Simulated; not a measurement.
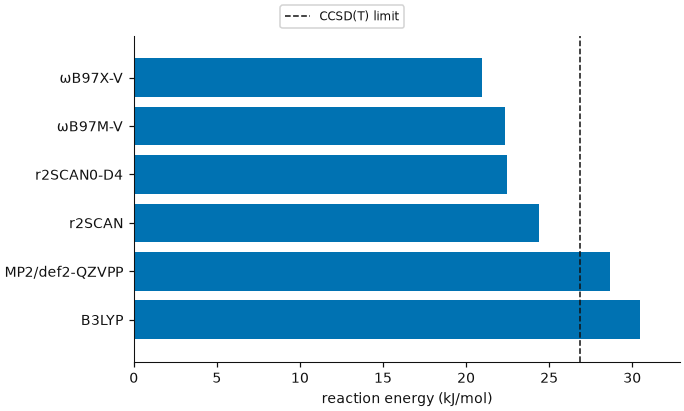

Electronic reaction energy of InPH₄O (O[PH][InH2]) + SiH₄Se ([SiH3][SeH]) → SiPH₅SeO (OP[SiH2][SeH]) + InH₃ ([InH3]) (SMILES in brackets) at several levels (functionals in def2-TZVPP unless a basis is named), isolated molecules at PBE0-D4 triple-zeta geometries, minima by their frequencies, no zero-point or thermal terms. The line is frozen-core CCSD(T) at the basis limit (MP2 extrapolated from triple and quadruple zeta, plus CCSD(T) less MP2 in a smaller set). No dispersion term is added to r2SCAN and B3LYP. The distance of MP2/def2-QZVPP to the limit includes basis error. Core potentials past Kr.

Q: What do zero-point energy and temperature add?

A: Zero-point change −4.7 kJ/mol; at 298.15 K and 1 bar the CCSD(T) limit plus thermal terms gives an enthalpy of reaction of 23.1 and a free energy of 29.1 kJ/mol (harmonic PBE0-D4 modes, ideal gas).

Q: Which level comes closest to the line (CCSD(T) limit), and which misses most?

A: Closest MP2/def2-QZVPP (28.7 kJ/mol), against 26.9 kJ/mol; farthest ωB97X-V (21.0 kJ/mol).

Caveats: no scalar relativity up to krypton; outer-core shells are correlated without core-valence functions, which makes the correlated values less sure; spin-orbit coupling is left out, and with In it can shift these values; one conformer of each flexible molecule.
